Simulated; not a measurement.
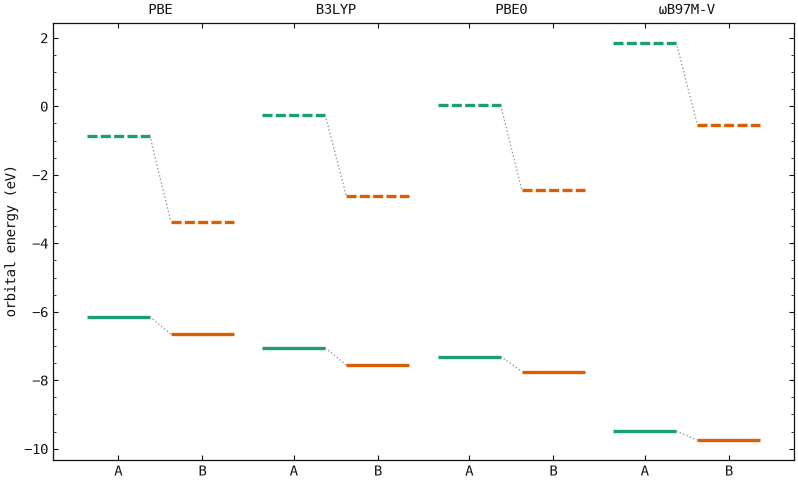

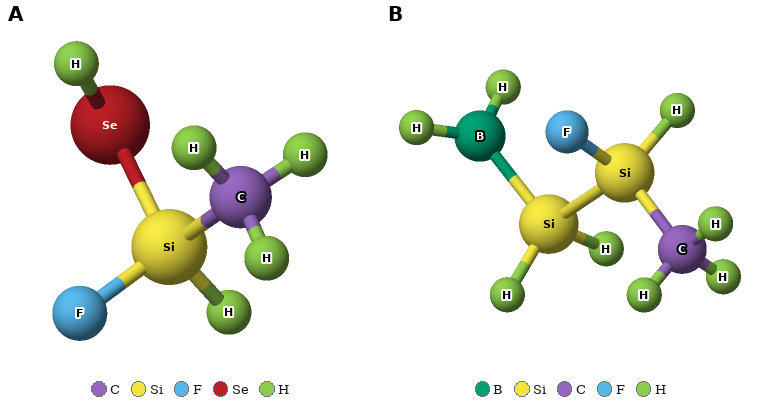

One change: A, CH₅FSeSi (SMILES C[Si@@H](F)[SeH]), becomes B, CH₈BFSi₂ (SMILES B[SiH2][Si@H](C)F). SeH on Si is replaced by BSiH₄ (bound through Si). HOMO (solid) and LUMO (dashed) computed in def2-TZVPP at PBE0-D4/def2-TZVP geometries, both minima by their frequencies, gas phase. Empty levels above zero depend strongly on the basis.

What does the change do to HOMO and LUMO?

PBE: the HOMO falls by 0.52 eV, the LUMO falls by 2.50 eV, and the separation goes from 5.28 to 3.29 eV. B3LYP: the HOMO falls by 0.50 eV, the LUMO falls by 2.37 eV, and the separation goes from 6.80 to 4.93 eV. PBE0: the HOMO falls by 0.44 eV, the LUMO falls by 2.47 eV, and the separation goes from 7.33 to 5.31 eV. ωB97M-V: the HOMO falls by 0.27 eV, the LUMO falls by 2.40 eV, and the separation goes from 11.35 to 9.22 eV.

Do the functionals agree on the effect?

They agree on the direction for both levels; the HOMO shift lies between −0.52 and −0.27 eV and the LUMO shift between −2.50 and −2.37 eV, while the separations themselves differ by up to 6.1 eV between functionals.

Caveats: one conformer of each flexible molecule.
